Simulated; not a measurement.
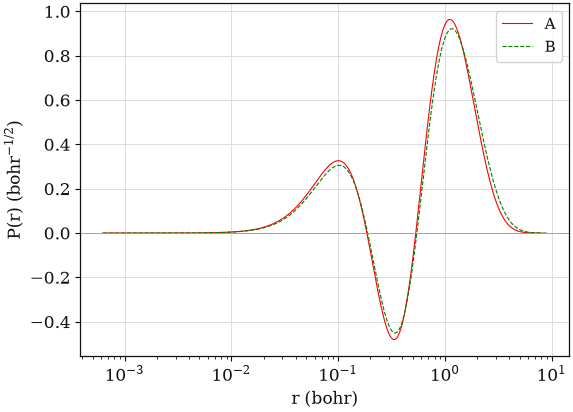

Two nuclei with the same 78 electrons, [Xe] 4f14 5d10, were computed: Hg²⁺; Tl³⁺. All numbers are computed, not measured: scalar-relativistic Kohn-Sham, LB94 model potential, spin-unpolarised, spherical densities, finite nucleus (the in-house radial solver).

The plot shows P(r) = r R(r) of the 5d orbital in both runs (large components where relativistic).

Which curve belongs to which run?

Answer. A is Tl³⁺ (⟨r⟩ = 1.34 bohr, eigenvalue −52.7 eV); B is Hg²⁺ (⟨r⟩ = 1.44 bohr, eigenvalue −36.4 eV). The larger nuclear charge pulls the orbital in.

Of two timed runs behind this, the shorter took 7.6 s of wall time and the longer 7.7 s, on one thread (processor not recorded).
